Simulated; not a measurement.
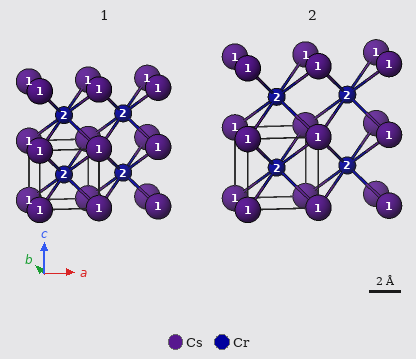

Two geometries of crystalline CsCr (built on the caesium chloride_221 type) (coarse preliminary run), drawn at one scale. One is the start of a relaxation, the other its converged end. The picture is a ball-and-stick view of the cell of the calculation, repeated 2 × 1 × 2 with one cell outlined, seen slightly off an axis.

Theory: DFT PBE, scalar-relativistic, plane waves, PAW. Set-up: plane-wave cutoff 420 eV; k-point mesh 4 × 4 × 4; occupations gaussian; smearing width 0.1 eV; collinear spin; cell and atoms relaxed; force threshold 0.04 eV/Å; at most 70 steps.

**Which geometry has the lower energy?**

Structure 2 is the relaxed one. Case: caesium chloride type (Pm-3m, No. 221). The energy falls by 371 meV per atom in 5 accepted moves (7 points after the start). All forces vanish by symmetry, so only the cell relaxes. Pressure: 8.90 GPa at the start and 0.09 GPa at the end. At 2 points the geometry stayed and the basis and grid were re-selected for the new cell (energy shift of 33.9 meV per atom at most each time). The atoms keep their places relative to the cell (all moves are under 0.005 Å). The drawn cell changes as follows: a = b = c 3.887 → 4.638 Å (+19.3 %); the volume changes by +70.0 %. Some distances before and after: Cs1–Cr2 3.366 → 4.017 Å. The space group stays Pm-3m (No. 221). The run took 27 s on 1 thread of Intel(R) Xeon(R) Platinum 8259CL CPU @ 2.50GHz (Skylake/Cascade Lake) (shared host), peak memory 0.42 GiB.

Limits of the set-up: the k-point mesh may be coarse for a cell with partly filled bands.
